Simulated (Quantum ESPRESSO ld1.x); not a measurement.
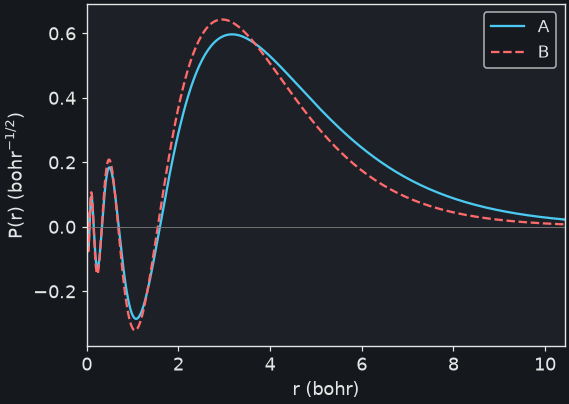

Two nuclei with the same 96 electrons, [Rn] 5f7 6d1 7s2 (high spin), were computed: Cm; Z = 96.75 with 96 electrons. All numbers are computed, not measured: scalar-relativistic Kohn-Sham, LDA (Slater exchange, Perdew-Wang correlation), spin-polarised, spherical densities, point nucleus (Quantum ESPRESSO ld1.x 7.5).

The plot shows P(r) = r R(r) of the 7s up orbital in both runs (large components where relativistic).

Q: Which curve belongs to which run?

Answer: A is Cm (⟨r⟩ = 3.73 bohr, eigenvalue −4.96 eV); B is Z = 96.75 with 96 electrons (⟨r⟩ = 3.35 bohr, eigenvalue −10.0 eV). The larger nuclear charge pulls the orbital in.

Two timed runs behind this took 1 s of wall time each, on one thread (processor not recorded).
